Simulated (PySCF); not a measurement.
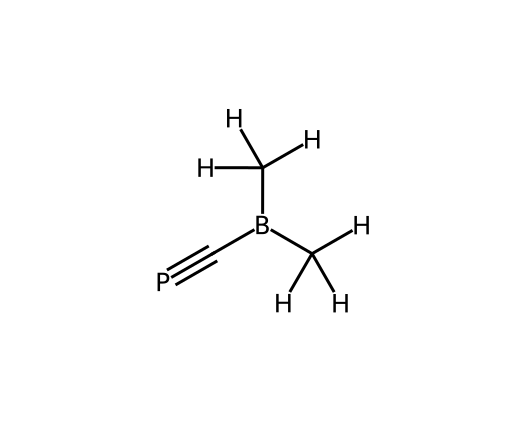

The computed structure is the end point of a GFN2-xTB optimisation. No frequency run is at hand to confirm it as a minimum. Method: B3LYP/def2-SVPD, gas phase (PySCF 2.14.0). Excitations: vertical, linear response.

**Estimate the lowest vertical singlet excitation.**

3.17 eV.

**Estimate the LUMO energy (Kohn–Sham orbital).**

−2.72 eV.

**What is the brightest of the 8 lowest singlets?**

6.49 eV.

**Give the dipole moment at this level.**

0.38 D.

The geometry is semi-empirical. Around B, P such bond lengths and angles can be off by a tenth of an ångström or more and by several degrees, and values that hang on the shape move with them.

Time and hardware: the TDDFT B3LYP/def2-SVPD run behind this (11 atoms in its input) took 71 s of wall time on one thread of Intel Xeon at 2.5 GHz, with a peak memory of 0.64 GiB. The host was shared with other jobs, which can slow a run.
